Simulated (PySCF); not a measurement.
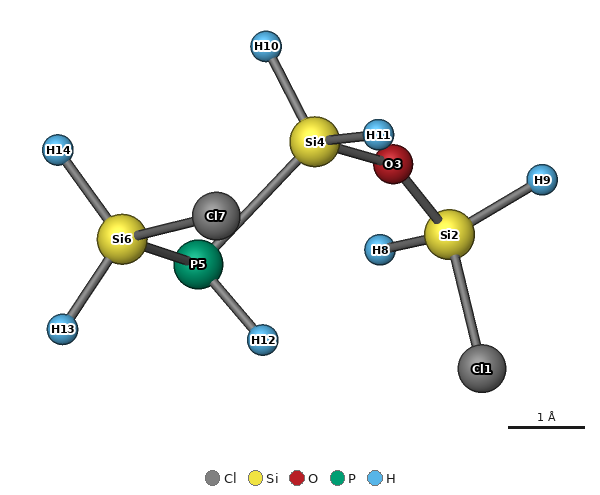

Fig. 1: The structure as given in the input (ball-and-stick view, seen at a tilt; atoms are numbered from 1 in the order of the input). Bond lengths as drawn: Cl–Si 2.00 to 2.02 Å, H–P 1.38 Å, H–Si 1.45 to 1.46 Å, O–Si 1.62 Å and P–Si 2.23 to 2.24 Å.

**Run report: Si3PH7Cl2O, NMR shielding calculation**

System: Si3PH7Cl2O.
Method: GIAO LC-wPBE/pcSseg-1 NMR shielding, non-relativistic, gas phase (PySCF 2.14.0).

Some settings of this run were made unusual or wrong on purpose. The geometry comes from this level: GFN2-xTB. Figures and captions count atoms from 1; the log counts them from 0 in places.

## The program's output
```
final grid: 120008 points
cycle   1  E = -1903.6115116778  dE =  5.093e+01  |g| = 3.678e+01  |ddm| = 2.778e+02
cycle   2  E = -2037.3479752403  dE = -1.337e+02  |g| = 3.433e+01  |ddm| = 2.744e+02
cycle   3  E = -2092.5348380382  dE = -5.519e+01  |g| = 1.512e+01  |ddm| = 2.894e+01
cycle   4  E = -1892.3339761188  dE =  2.002e+02  |g| = 2.435e+01  |ddm| = 4.615e+01
cycle   5  E = -2162.1186338139  dE = -2.698e+02  |g| = 8.902e+00  |ddm| = 4.218e+01
cycle   6  E = -2114.4229431965  dE =  4.770e+01  |g| = 1.201e+01  |ddm| = 2.909e+01
cycle   7  E = -2193.9219004035  dE = -7.950e+01  |g| = 4.416e+00  |ddm| = 3.004e+01
cycle   8  E = -2120.2815025978  dE =  7.364e+01  |g| = 1.035e+01  |ddm| = 2.299e+01
cycle   9  E = -2182.2207068777  dE = -6.194e+01  |g| = 5.667e+00  |ddm| = 1.038e+01
cycle  10  E = -2205.3633150987  dE = -2.314e+01  |g| = 3.069e+00  |ddm| = 1.554e+01
cycle  11  E = -2206.6781450838  dE = -1.315e+00  |g| = 1.867e+00  |ddm| = 3.084e+00
cycle  12  E = -2208.9768838351  dE = -2.299e+00  |g| = 7.099e-01  |ddm| = 5.475e+00
cycle  13  E = -2209.0801098341  dE = -1.032e-01  |g| = 2.133e-01  |ddm| = 6.355e-01
cycle  14  E = -2209.0938577703  dE = -1.375e-02  |g| = 8.085e-02  |ddm| = 3.023e-01
cycle  15  E = -2209.0957526534  dE = -1.895e-03  |g| = 3.949e-02  |ddm| = 1.138e-01
cycle  16  E = -2209.0963773505  dE = -6.247e-04  |g| = 1.686e-02  |ddm| = 6.865e-02
cycle  17  E = -2209.0964931470  dE = -1.158e-04  |g| = 4.041e-03  |ddm| = 3.312e-02
cycle  18  E = -2209.0964987036  dE = -5.557e-06  |g| = 1.063e-03  |ddm| = 7.607e-03
cycle  19  E = -2209.0964991320  dE = -4.283e-07  |g| = 3.612e-04  |ddm| = 2.314e-03
cycle  20  E = -2209.0964991859  dE = -5.391e-08  |g| = 8.788e-05  |ddm| = 7.598e-04
cycle  21  E = -2209.0964991922  dE = -6.366e-09  |g| = 2.213e-05  |ddm| = 3.430e-04
cycle  22  E = -2209.0964991927  dE = -4.511e-10  |g| = 7.650e-06  |ddm| = 8.943e-05
converged SCF energy = -2209.0964991927

GIAO shielding tensors (ppm)
atom      isotropic    diamagn.    paramagn.     s11        s22        s33       span
  0 Cl     926.091    1150.383    -224.292    774.728    980.894   1022.650    247.922
  1 Si     374.847     879.394    -504.547    357.110    371.006    396.425     39.315
  2 O      296.514     401.037    -104.523    235.016    291.581    362.944    127.927
  3 Si     370.797     880.389    -509.593    317.491    363.150    431.749    114.259
  4 P      598.204     972.398    -374.195    551.605    583.711    659.296    107.691
  5 Si     375.193     878.222    -503.030    293.877    384.812    446.889    153.012
  6 Cl     993.692    1148.775    -155.083    950.931    980.471   1049.675     98.743
  7 H       26.532      29.138      -2.606     22.774     24.724     32.096      9.322
  8 H       26.606      27.027      -0.421     22.180     24.700     32.938     10.758
  9 H       26.370      30.018      -3.648     22.061     25.704     31.344      9.283
 10 H       26.015      30.568      -4.553     21.074     26.848     30.122      9.048
 11 H       30.293      34.667      -4.373     24.390     28.872     37.618     13.228
 12 H       26.440      27.763      -1.323     21.412     25.355     32.554     11.142
 13 H       26.629      28.167      -1.537     22.022     25.411     32.455     10.433
```

This output came from the following input.

## Input file
```
{"job": {"kind": "nmr", "xc": "LC-wPBE", "basis": "pcSseg-1", "pop": true, "scf": {"guess": "1e", "max_cycle": 93}}, "charge": 0, "multiplicity": 1}
Cl    -2.660363     2.014328    -0.742529
Si    -3.054953     0.409768     0.385607
O     -1.709803    -0.039826     1.160557
Si    -0.115944    -0.317404     1.296527
P      0.714194    -0.587954    -0.761424
Si     2.911292    -0.489698    -0.383029
Cl     3.504107     1.009917     0.826600
H     -3.459377    -0.690517    -0.474976
H     -3.969560     0.764451     1.457616
H     -0.016741    -1.584084     2.015201
H      0.395368     0.822591     2.053623
H      0.570219     0.733189    -1.145101
H      3.573519    -0.299273    -1.670390
H      3.317364    -1.745960     0.239576
```

The first line tells a small driver script what to run in PySCF; the rest is the geometry in Å.

Run as:
```bash
OMP_NUM_THREADS=1 python <driver script> task.json out
```

## What the run reported

```csv
quantity,value
outcome,converged
total energy,−2209.096499 hartree
HOMO,−10.25 eV
LUMO,1.68 eV
dipole moment,1.18 D
"isotropic shielding, Cl",926.1 to 993.7 ppm
"isotropic shielding, Si",370.8 to 375.2 ppm
"isotropic shielding, O",296.5 ppm
"isotropic shielding, P",598.2 ppm
"isotropic shielding, H",26.0 to 30.3 ppm
hardware,"1 CPU thread, shared host"
wall time,2.9 min
peak memory,1 GiB
```

## Diagnosis

Some settings of this run were drawn to be unusual or wrong. It converged; results that depend on the unusual settings are not reference values.
